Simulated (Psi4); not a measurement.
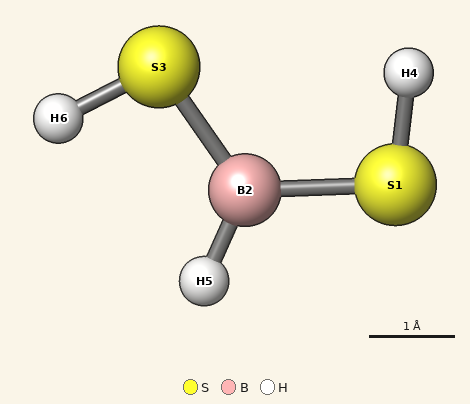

Fig. 1: The structure (ball-and-stick view, seen on its broad side; atoms are numbered from 1 in the order of the input). Bond lengths as drawn: B–H 1.19 Å, B–S 1.78 to 1.79 Å and H–S 1.34 to 1.35 Å.

# BH3S2: single-point calculation

The run: single-point calculation of BH3S2, SMILES SBS. Method and program: OMP2.5/3-21G, RHF (Psi4 1.11).

The run did not end well. The geometry comes from this level: PBE0-D4/def2-TZVP.

## Input (bh3s2.in)
```
memory 1600 mb

molecule {
  0 1
  S
  B 1 1.783338
  S 2 1.786666 1 122.46316
  H 1 1.34552 2 98.92875 3 0.00031
  H 2 1.189849 1 116.17792 4 179.99663
  H 3 1.342489 2 97.25842 5 -0.01636
  symmetry c1
}

set globals {
  basis       3-21G
  scf_type    df
  freeze_core true
  mp_type     df
}

energy('omp2.5')
```

Hardware: 1 thread of Intel Xeon (Granite Rapids), 128 GiB of memory available, shared host.

Launch command:
```bash
psi4 -n 1 bh3s2.in bh3s2.out
```

## What the program printed
```
Psi4 1.11 release

    For method 'OMP2.5', SCF Algorithm Type (re)set to DISK_DF.

   => Loading Basis Set <=

    Name: 3-21G
    Role: ORBITAL
    Keyword: BASIS

         ---------------------------------------------------------
                                   SCF
                              RHF Reference
                        1 Threads,   1525 MiB Core
         ---------------------------------------------------------

  ==> Geometry <==

    Molecular point group: c1
    Full point group: C1

    Geometry (in Angstrom), charge = 0, multiplicity = 1:

       Center              X                  Y                   Z               Mass
    ------------   -----------------  -----------------  -----------------  -----------------
         S           -0.000006869978     0.633567860671    -1.454475879988    31.972071174400
         B           -0.000006869978     0.633567860671     0.328862120012    11.009305360000
         S           -0.000006869978    -0.873907892740     1.287867984663    31.972071174400
         H           -0.000014061724    -0.695647276608    -1.663308801667     1.007825032230
         H            0.000061713083     1.701372197014     0.853775958069     1.007825032230
         H            0.000463279160    -0.302203431764     2.502540987319     1.007825032230

  Running in c1 symmetry.

  Rotational constants: A =      1.25676  B =      0.10314  C =      0.09532 [cm^-1]
  Rotational constants: A =  37676.83794  B =   3092.03638  C =   2857.52687 [MHz]
  Nuclear repulsion =  119.768714019494794

  Charge       = 0
  Multiplicity = 1
  Electrons    = 40
  Nalpha       = 20
  Nbeta        = 20

  ==> Algorithm <==

  SCF Algorithm Type is DISK_DF.
  DIIS enabled.
  MOM disabled.
  Fractional occupation disabled.
  Guess Type is SAD.
  Energy threshold   = 1.00e-08
  Density threshold  = 1.00e-08
  Integral threshold = 1.00e-12

  ==> Primary Basis <==

  Basis Set: 3-21G
    Blend: 3-21G
    Number of shells: 25
    Number of basis functions: 41
    Number of Cartesian functions: 41
    Spherical Harmonics?: false
    Max angular momentum: 1

   => Loading Basis Set <=

    Name: (3-21G AUX)
    Role: JKFIT
    Keyword: DF_BASIS_SCF

  ==> Integral Setup <==

  ==> DiskDFJK: Density-Fitted J/K Matrices <==

    J tasked:                  Yes
    K tasked:                  Yes
    wK tasked:                  No
    Integrals threads:           1
    Memory [MiB]:             1144
    Algorithm:                Core
    Integral Cache:           SAVE
    Schwarz Cutoff:          1E-12
    Fitting Condition:       1E-10

   => Auxiliary Basis Set <=

  Basis Set: (3-21G AUX)
    Blend: DEF2-UNIVERSAL-JKFIT
    Number of shells: 119
    Number of basis functions: 459
    Number of Cartesian functions: 459
    Spherical Harmonics?: false
    Max angular momentum: 4

  Minimum eigenvalue in the overlap matrix is 1.2418315919E-02.
  Reciprocal condition number of the overlap matrix is 3.2066320562E-03.
    Using symmetric orthogonalization.

  ==> Pre-Iterations <==

  SCF Guess: Superposition of Atomic Densities via on-the-fly atomic UHF (no occupation information).

   -------------------------
    Irrep   Nso     Nmo
   -------------------------
     A         41      41
   -------------------------
    Total      41      41
   -------------------------

  ==> Iterations <==

                           Total Energy        Delta E     RMS |[F,P]|

   @DF-RHF iter SAD:  -817.08795245428371   -8.17088e+02   0.00000e+00
   @DF-RHF iter   1:  -817.39386834508298   -3.05916e-01   5.33413e-03 DIIS/ADIIS
   @DF-RHF iter   2:  -817.43401140856827   -4.01431e-02   1.46652e-03 DIIS/ADIIS
   @DF-RHF iter   3:  -817.43692273508168   -2.91133e-03   4.48347e-04 DIIS/ADIIS
   @DF-RHF iter   4:  -817.43734957435959   -4.26839e-04   1.20123e-04 DIIS/ADIIS
   @DF-RHF iter   5:  -817.43740446701418   -5.48927e-05   4.33184e-05 DIIS
   @DF-RHF iter   6:  -817.43741017569687   -5.70868e-06   1.04280e-05 DIIS
   @DF-RHF iter   7:  -817.43741060069999   -4.25003e-07   1.47587e-06 DIIS
   @DF-RHF iter   8:  -817.43741060656384   -5.86385e-09   3.47440e-07 DIIS
   @DF-RHF iter   9:  -817.43741060676734   -2.03499e-10   7.75819e-08 DIIS
   @DF-RHF iter  10:  -817.43741060678019   -1.28466e-11   9.32890e-09 DIIS
  Energy and wave function converged.

  ==> Post-Iterations <==

    Orbital Energies [Eh]
    ---------------------

    Doubly Occupied:

       1A    -91.329098     2A    -91.324704     3A     -8.932991
       4A     -8.928506     5A     -7.639211     6A     -6.608012
       7A     -6.605629     8A     -6.603383     9A     -6.603215
      10A     -6.601101    11A     -6.598696    12A     -1.046846
      13A     -0.994650    14A     -0.689494    15A     -0.612052
      16A     -0.550772    17A     -0.470933    18A     -0.457274
      19A     -0.451755    20A     -0.385250

    Virtual:

      21A      0.094149    22A      0.160420    23A      0.184436
      24A      0.253540    25A      0.282393    26A      0.373006
      27A      0.588378    28A      0.597211    29A      0.642447
      30A      0.664201    31A      0.705259    32A      0.718285
      33A      0.733643    34A      0.739536    35A      0.750414
      36A      0.775287    37A      0.894195    38A      1.057059
      39A      1.176231    40A      1.245477    41A      1.407850

    Final Occupation by Irrep:
              A
    DOCC [    20 ]
    NA   [    20 ]
    NB   [    20 ]

  @DF-RHF Final Energy:  -817.43741060678019

   => Energetics <=

    Nuclear Repulsion Energy =            119.7687140194947943
    One-Electron Energy =               -1367.5451080140737758
    Two-Electron Energy =                 430.3389833877988053
    Total Energy =                       -817.4374106067800767

Computation Completed

Properties will be evaluated at   0.000000,   0.000000,   0.000000 [a0]

Properties computed using the SCF density matrix

 Multipole Moments:

 ------------------------------------------------------------------------------------
     Multipole            Electronic (a.u.)      Nuclear  (a.u.)        Total (a.u.)
 ------------------------------------------------------------------------------------

 L = 1.  Multiply by 2.5417464519 to convert [e a0] to [Debye]
 Dipole X            :         -0.0003246            0.0004852            0.0001605
 Dipole Y            :         -0.0375632            0.0489822            0.0114191
 Dipole Z            :         -0.7239339            1.2691257            0.5451918
 Magnitude           :                                                    0.5453114

 ------------------------------------------------------------------------------------

	total time  =          1 seconds =       0.02 minutes
  Constructing Basis Sets for DFOCC...

   => Loading Basis Set <=

    Name: (3-21G AUX)
    Role: JKFIT
    Keyword: DF_BASIS_SCF

   => Loading Basis Set <=

    Name: (3-21G AUX)
    Role: RIFIT
    Keyword: DF_BASIS_CC

  Module DFOCC Options:
  ----------------------------------------------------------------------------
  ACTIVE                        => (empty)
  BASIS_RELATIVISTIC            => (empty)
  BENCH                         => (empty)
  CC_DIIS_MAX_VECS              => (empty)
  CC_DIIS_MIN_VECS              => (empty)
  CC_LAMBDA                     => (empty)
  CC_MAXITER                    => (empty)
  CC_TYPE                       => (empty)
  CHOLESKY                      => FALSE           !
  CHOLESKY_TOLERANCE            => (empty)
  CI_TYPE                       => (empty)
  COMPUT_S2                     => (empty)
  CUBEPROP_BASIS_FUNCTIONS      => (empty)
  CUBEPROP_FILEPATH             => (empty)
  CUBEPROP_ISOCONTOUR_THRESHOLD => (empty)
  CUBEPROP_ORBITALS             => (empty)
  CUBEPROP_TASKS                => (empty)
  CUBIC_BASIS_TOLERANCE         => (empty)
  CUBIC_BLOCK_MAX_POINTS        => (empty)
  CUBIC_GRID_OVERAGE            => (empty)
  CUBIC_GRID_SPACING            => (empty)
  CUTOFF                        => (empty)
  DDX                           => (empty)
  DEBUG                         => (empty)
  DERTYPE                       => (empty)
  DF_BASIS_CC                   => (empty)
  DIE_IF_NOT_CONVERGED          => (empty)
  DKH_ORDER                     => (empty)
  DOCC                          => (empty)
  DO_DIIS                       => (empty)
  DO_LEVEL_SHIFT                => (empty)
  DO_SCS                        => FALSE           !
  DO_SOS                        => FALSE           !
  E3_SCALE                      => (empty)
  EKT_IP                        => (empty)
  EXTERNAL_POTENTIAL_SYMMETRY   => (empty)
  E_CONVERGENCE                 => 1e-06           !
  FREEZE_CORE                   => TRUE            !
  FREEZE_CORE_POLICY            => (empty)
  FROZEN_DOCC                   => (empty)
  FROZEN_UOCC                   => (empty)
  HESS_TYPE                     => (empty)
  INTEGRAL_CUTOFF               => (empty)
  INTEGRAL_PACKAGE              => (empty)
  LEVEL_SHIFT                   => (empty)
  LINEQ_SOLVER                  => (empty)
  LITERAL_CFOUR                 => (empty)
  LS_THC_BASIS_TOLERANCE        => (empty)
  LS_THC_DF                     => (empty)
  LS_THC_PRUNING_SCHEME         => (empty)
  LS_THC_RADIAL_POINTS          => (empty)
  LS_THC_SPHERICAL_POINTS       => (empty)
  LS_THC_S_EPSILON              => (empty)
  LS_THC_WEIGHTS_TOLERANCE      => (empty)
  MAT_NUM_COLUMN_PRINT          => (empty)
  MAX_MOGRAD_CONVERGENCE        => (empty)
  MAX_RADIAL_MOMENT             => (empty)
  MBIS_D_CONVERGENCE            => (empty)
  MBIS_MAXITER                  => (empty)
  MBIS_PRUNING_SCHEME           => (empty)
  MBIS_RADIAL_POINTS            => (empty)
  MBIS_SPHERICAL_POINTS         => (empty)
  MOLDEN_WITH_VIRTUAL           => (empty)
  MOLDEN_WRITE                  => (empty)
  MO_DIIS_NUM_VECS              => (empty)
  MO_MAXITER                    => (empty)
  MO_STEP_MAX                   => (empty)
  MP2_AMP_TYPE                  => (empty)
  MP2_OS_SCALE                  => (empty)
  MP2_SOS_SCALE                 => (empty)
  MP2_SOS_SCALE2                => (empty)
  MP2_SS_SCALE                  => (empty)
  MP2_TYPE                      => (empty)
  MP_TYPE                       => DF              !
  NAT_ORBS                      => FALSE           !
  NUM_FROZEN_DOCC               => (empty)
  NUM_FROZEN_UOCC               => (empty)
  NUM_GPUS                      => (empty)
  OCC_ORBS_PRINT                => (empty)
  OEPROP                        => (empty)
  OO_SCALE                      => (empty)
  OPT_METHOD                    => (empty)
  ORBITAL_OPTIMIZER_PACKAGE     => (empty)
  ORB_OPT                       => TRUE            !
  ORB_RESP_SOLVER               => (empty)
  ORTH_TYPE                     => (empty)
  PARENT_SYMMETRY               => (empty)
  PCG_BETA_TYPE                 => (empty)
  PCG_CONVERGENCE               => (empty)
  PCG_MAXITER                   => (empty)
  PCM                           => (empty)
  PE                            => (empty)
  PPL_TYPE                      => (empty)
  PRINT                         => (empty)
  PRINT_NOONS                   => (empty)
  PROPERTIES                    => (empty)
  PROPERTIES_ORIGIN             => (empty)
  PUREAM                        => (empty)
  QCHF                          => (empty)
  QC_MODULE                     => (empty)
  RAS1                          => (empty)
  RAS2                          => (empty)
  RAS3                          => (empty)
  RAS4                          => (empty)
  READ_SCF_3INDEX               => (empty)
  REGULARIZATION                => (empty)
  REG_PARAM                     => (empty)
  RELATIVISTIC                  => (empty)
  REMP_A                        => (empty)
  RESTRICTED_DOCC               => (empty)
  RESTRICTED_UOCC               => (empty)
  RMS_MOGRAD_CONVERGENCE        => (empty)
  R_CONVERGENCE                 => (empty)
  SCF_TYPE                      => DISK_DF         !
  SCREENING                     => (empty)
  SCS_TYPE                      => (empty)
  SOCC                          => (empty)
  SOS_TYPE                      => (empty)
  TRIPLES_IABC_TYPE             => (empty)
  WFN                           => (empty)
  WFN_TYPE                      => DF-OMP2.5       !
  WRITER_FILE_LABEL             => (empty)
  ZORA_BASIS_TOLERANCE          => (empty)
  ZORA_NR_DEBUG                 => (empty)
  ZORA_PRUNING_SCHEME           => (empty)
  ZORA_RADIAL_POINTS            => (empty)
  ZORA_SPHERICAL_POINTS         => (empty)

	Warning: cc_lambda option is changed to TRUE
	For this residual convergence, default PCG convergence is:     1.00e-07
	For this energy convergence, default RMS orbital gradient is:     3.16e-07
	For this energy convergence, default MAX orbital gradient is:     2.00e-06

 ==============================================================================
 ==============================================================================
 ==============================================================================

                    DF-OMP2.5 (DF-OO-MP2.5)

 ==============================================================================
 ==============================================================================
 ==============================================================================

	MO Hessian type is changed to 'APPROX_DIAG'
	MO spaces...

	 FC   OCC   VIR   FV
	----------------------
	 11    9    21    0
	Reading DF integrals from disk ...
	Number of basis functions in the DF-HF basis: 459
	Number of basis functions in the DF-CC basis: 214

	Total memory requirement for DF+CC int:      2.25 MB

	Computing DF-MP2 energy using SCF MOs (Canonical DF-MP2)...
	=======================================================================
	Nuclear Repulsion Energy (a.u.)    :   119.76871401949479
	DF-HF Energy (a.u.)                :  -817.43741060678019
	REF Energy (a.u.)                  :  -817.43741060678019
	DF-MP2 Correlation Energy (a.u.)   :    -0.17118255692873
	DF-MP2 Total Energy (a.u.)         :  -817.60859316370897
	=======================================================================

	Computing DF-MP2.5 energy using SCF MOs (Canonical DF-MP2.5)...
	=======================================================================
	Nuclear Repulsion Energy (a.u.)    :   119.76871401949479
	SCF Energy (a.u.)                  :  -817.43741060678019
	REF Energy (a.u.)                  :  -817.43741060678019
	DF-MP3 Correlation Energy (a.u.)   :    -0.19228347143928
	DF-MP3 Total Energy (a.u.)         :  -817.62969407821947
	DF-MP2.5 Correlation Energy (a.u.) :    -0.18173301418399
	DF-MP2.5 Total Energy (a.u.)       :  -817.61914362096422
	=======================================================================

	Number of independent-pairs: 519

 ==============================================================================
 ================ Performing DF-OMP2.5 iterations... ==========================
 ==============================================================================
	            Minimizing DF-MP2.5-L Functional
	            ------------------------------
 Iter       E_total           DE           RMS MO Grad      MAX MO Grad      RMS T2
 ----    ---------------    ----------     -----------      -----------     ----------
	trying to launch coupled DIIS for DF-OMP2.5/DF-OMP3...
	successfully set the error vectors...
	successfully set the guess vectors...
	successfully fired up coupled DIIS...
   1     -817.6213432780     -2.20e-03       1.18e-03         1.15e-02        7.84e-06
   2     -817.6218877395     -5.44e-04       6.15e-04         9.14e-03        3.27e-06
   3     -817.6221060501     -2.18e-04       4.36e-04         4.58e-03        2.01e-06
   4     -817.6222201696     -1.14e-04       3.32e-04         2.89e-03        1.11e-06
   5     -817.6222909711     -7.08e-05       2.74e-04         1.85e-03        6.83e-07
   6     -817.6223397952     -4.88e-05       2.34e-04         1.63e-03        4.31e-07
   7     -817.6223755810     -3.58e-05       2.04e-04         1.44e-03        2.99e-07
   8     -817.6224027374     -2.72e-05       1.81e-04         1.28e-03        2.28e-07
   9     -817.6224237828     -2.10e-05       1.61e-04         1.13e-03        1.89e-07
  10     -817.6224403276     -1.65e-05       1.45e-04         1.00e-03        1.64e-07
[... 80 lines of further cycles ...]
  91     -817.6225220807     -2.91e-09       2.32e-06         2.65e-05        1.05e-09
  92     -817.6225220834     -2.68e-09       2.22e-06         2.54e-05        1.01e-09
  93     -817.6225220859     -2.47e-09       2.13e-06         2.43e-05        9.65e-10
  94     -817.6225220882     -2.27e-09       2.05e-06         2.33e-05        9.26e-10
  95     -817.6225220902     -2.09e-09       1.96e-06         2.23e-05        8.88e-10
  96     -817.6225220922     -1.92e-09       1.88e-06         2.13e-05        8.52e-10
  97     -817.6225220939     -1.77e-09       1.81e-06         2.04e-05        8.18e-10
  98     -817.6225220956     -1.63e-09       1.73e-06         1.96e-05        7.84e-10
  99     -817.6225220971     -1.50e-09       1.66e-06         1.88e-05        7.53e-10
 100     -817.6225220984     -1.38e-09       1.60e-06         1.80e-05        7.22e-10

 ======================== DF-OMP2.5 IS NOT CONVERGED IN 100 ITERATIONS ========

RuntimeError:
Fatal Error: DF-OCC iterations did not converge

Printing out the relevant lines from the Psithon --> Python processed input file:
    core.IO.set_default_namespace("")
    core.set_global_option("BASIS", "3-21G")
    core.set_global_option("SCF_TYPE", "df")
    core.set_global_option("FREEZE_CORE", "true")
    core.set_global_option("MP_TYPE", "df")
--> energy('omp2.5')

!----------------------------------------------------------------------------------!
!                                                                                  !
! Fatal Error: DF-OCC iterations did not converge                                  !
!                                                                                  !
!----------------------------------------------------------------------------------!

    Psi4 run time: 0:00:09.76
```

## What the run reported

```json
{"quantity": "outcome", "value": "not converged"}
{"quantity": "wall time", "value": "11 s"}
{"quantity": "peak memory", "value": "0.2 GiB"}
```

The run did not converge: “Fatal Error: DF-OCC iterations did not converge” Its last values are not results.
